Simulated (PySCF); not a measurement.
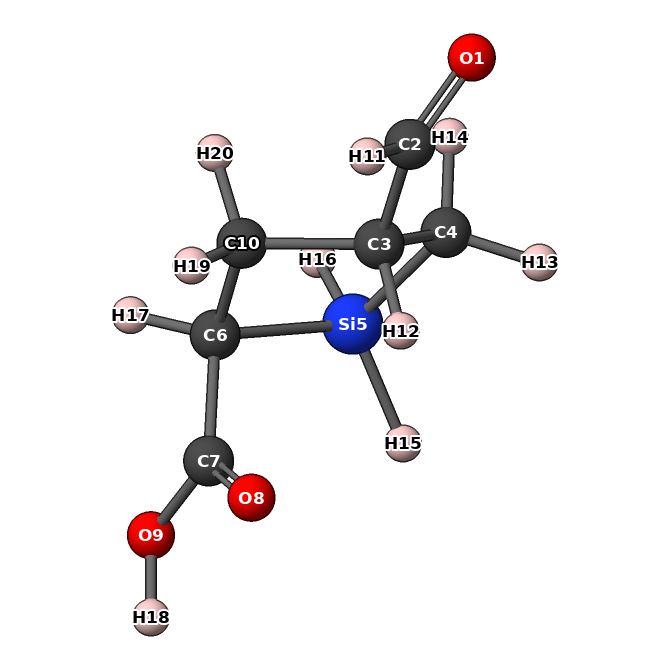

The questions are on isotropic NMR shieldings of the H atoms. Computed geometry: GFN2-xTB optimisation. No frequency run is at hand to confirm it as a minimum. Properties computed with GIAO PBE0/pcSseg-1 NMR shielding, non-relativistic, gas phase (PySCF 2.14.0).

> Which H atom is the most shielded (lowest chemical shift)?

H13 (30.85 ppm).

> Which H atom is the least shielded (highest chemical shift)?

H11 (21.41 ppm).

> How wide is the range of H shifts?

9.44 ppm.

Give the isotropic NMR shieldings of the H atoms atom by atom.

| atom | σ (ppm) |
| --- | --- |
| H11 | 21.41 |
| H12 | 28.08 |
| H13 | 30.85 |
| H14 | 30.17 |
| H15 | 27.36 |
| H16 | 27.12 |
| H17 | 29.08 |
| H18 | 25.80 |
| H19 | 29.03 |
| H20 | 30.72 |

The geometry is semi-empirical. Around Si such bond lengths and angles can be off by a tenth of an ångström or more and by several degrees, and values that hang on the shape move with them.

Timing: the PBE0/pcSseg-1 NMR shielding run behind this (20 atoms in its input) needed 78 s of wall time on one thread of Arm Neoverse N1, with a peak memory of 0.99 GiB. The host was shared with other jobs, which can slow a run.
